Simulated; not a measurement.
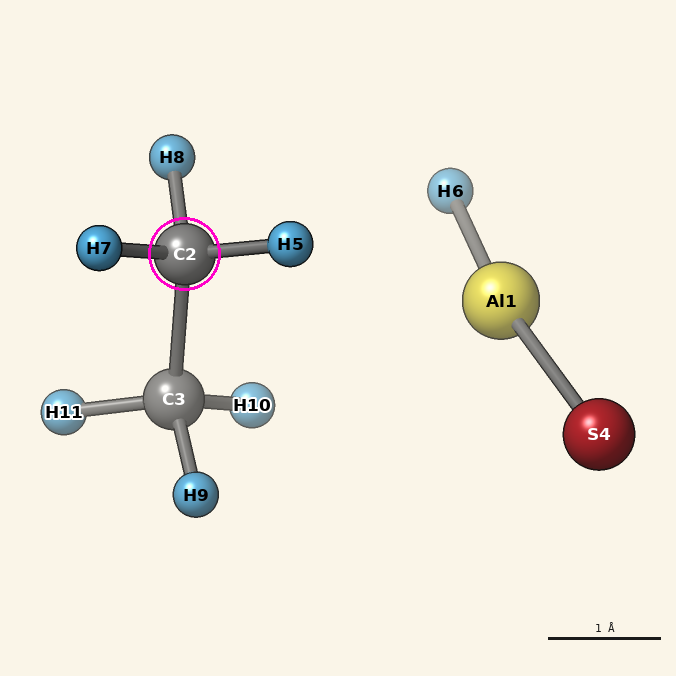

Orthographic view. Depth is shown by fading: the farther an atom, the more it takes the colour of the background. The geometry was computed by an optimisation with PBE0-D4/def2-TZVP.

Name the neighbours of the circled atom.

The circled atom is C2; it is bonded to C3, H5, H7, H8.

Which two atoms are farthest apart in space?

S4 and H11, 5.10 Å.

Of C3 and H10, which is nearer the viewer?

C3; the bond to H10 points away from the viewer, so it looks shorter than its 1.10 Å.

Timing: the PBE0-D4/def2-TZVP run behind this (11 atoms in its input) took 97 s of wall time on 4 threads of Intel Xeon at 2.5 GHz. The host was shared with other jobs. The program was a development build.
